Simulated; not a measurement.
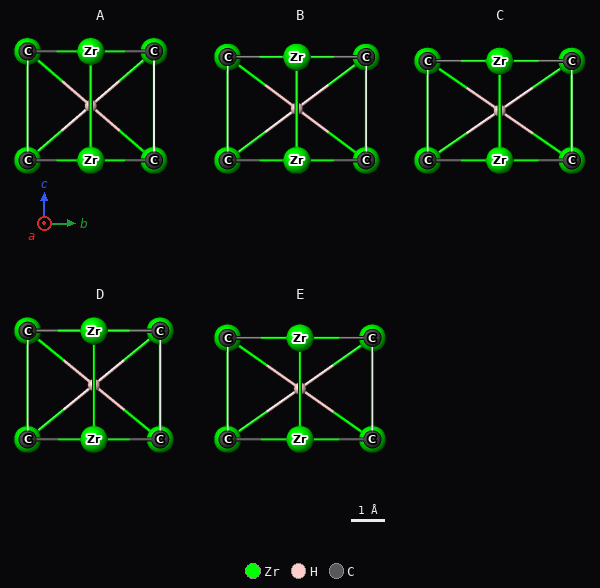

5 geometries from one relaxation of crystalline Zr$_{2}$HC (built on the CaFeO2 type) (coarse preliminary run), in shuffled order. The picture is a ball-and-stick view of the cell of the calculation, seen along the a axis.

Case: CaFeO2 type (P4/mmm, No. 123).

All numbers below come from DFT PBE, scalar-relativistic, plane waves, PAW. Set-up: plane-wave cutoff 420 eV; k-point mesh 4 × 4 × 6; occupations gaussian; smearing width 0.1 eV; no spin polarisation; cell and atoms relaxed; force threshold 0.04 eV/Å; at most 70 steps.

> Order the frames from highest to lowest energy.

A, D, B, E, C. They are steps 0, 1, 2, 3, 9, at +743 meV per atom, +278 meV per atom, +62.2 meV per atom, +16.2 meV per atom relative to the last. Over 7 accepted moves (9 points after the start) the energy falls by 743 meV per atom. All forces vanish by symmetry, so only the cell relaxes. The pressure goes from 52.73 to −0.03 GPa. At 2 points the geometry stayed and the basis and grid were re-selected for the new cell (energy shift of 10.4 meV per atom at most each time). No atom moves by more than 0.005 Å relative to the cell. Cell: a = b 3.900 → 4.451 Å (+14.1 %), c 3.362 → 3.066 Å (−8.8 %). Volume +18.8 %. Some distances before and after: Zr–Zr 2.758 → 3.147 Å, Zr–Zr 3.362 → 3.066 Å, C–Zr 1.950 → 2.226 Å, H–Zr 2.574 → 2.703 Å. The space group stays P4/mmm (No. 123).

Limits of the set-up: the k-point mesh is coarse for a cell with partly filled bands.

Cost: the PBE cell relaxation behind this (4 atoms in its input) took 13 s on one thread of Intel Xeon Platinum 8488C (Sapphire Rapids), with a peak memory of 0.38 GiB. Command: `dft run input.yaml --threads 1 --pin off --max-ram 2560MiB --backend cpu --events-out ev --progress --plain --runs-dir out`. The host was shared with other jobs. The program was a development build.
